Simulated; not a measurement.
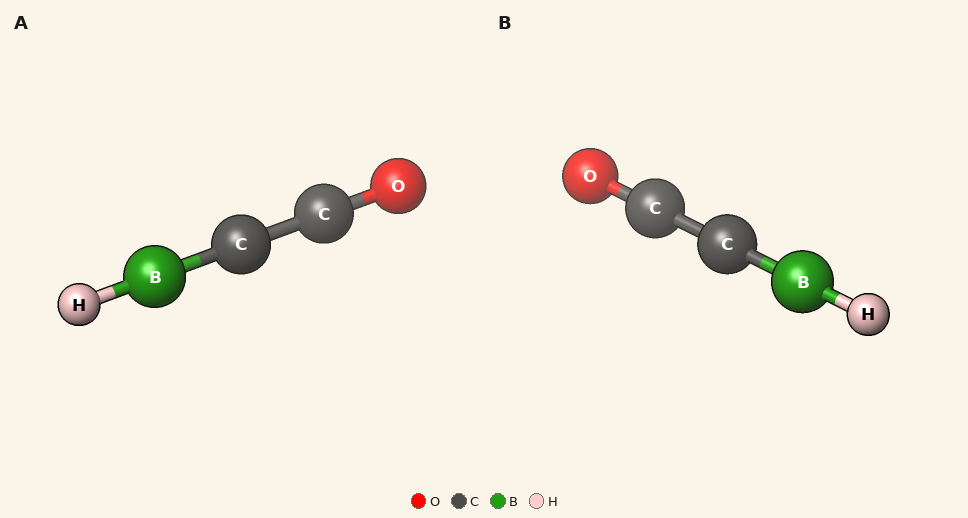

Depth is shown by fading: the farther an atom, the more it takes the colour of the background. The computed structure is the end point of a PBE0-D4/def2-TZVP optimisation. No frequency run is at hand to confirm it as a minimum.

> Are A and B the same structure? If not, how do they differ?

Yes. They are the same structure, C2HBO, seen from two directions. With point group C∞v it is achiral, so its mirror image would be the same too.

Run time: the PBE0-D4/def2-TZVP run behind this (5 atoms in its input) took 7.5 s (wall time) on 2 threads of Arm Neoverse V2. The host was shared with other jobs. The program was a development build.
